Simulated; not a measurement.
# Bands of SnO along high-symmetry lines

A single layer of SnO with a rectangular cell, 2.3 Å from its lowest to its highest nuclei; a = 4.051 Å and b = 3.649 Å in the plane. These bands were computed with PBE (a plane-wave cutoff of 420 eV and 6 × 6 × 1 k-points). Dots are the computed points. Zero is the top of the valence band.

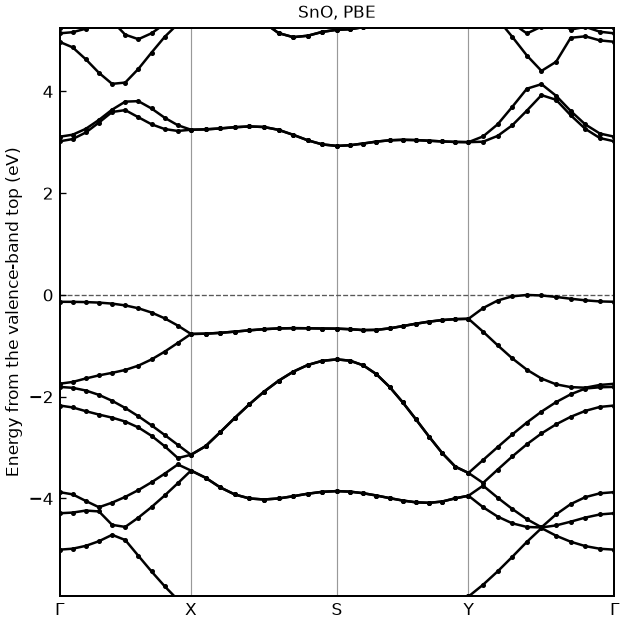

**Where on the path does the valence band peak?** Between Y and Γ (about 40 % of the way from Y).

**Where is the bottom of the conduction band?** At S.

**Is the gap on this path direct, and how large is it?** Indirect, 2.93 eV; the smallest vertical gap is 3.15 eV.

Gaps from PBE tend to fall short of measured ones, often by a third or more. Spin–orbit coupling is left out.

Run time: 8 s on 4 threads of Intel Xeon Platinum 8488C (Sapphire Rapids), shared host (SCF and bands, PBE, SnO, 4 atoms, k-mesh 6×6×1, cutoff 420 eV).
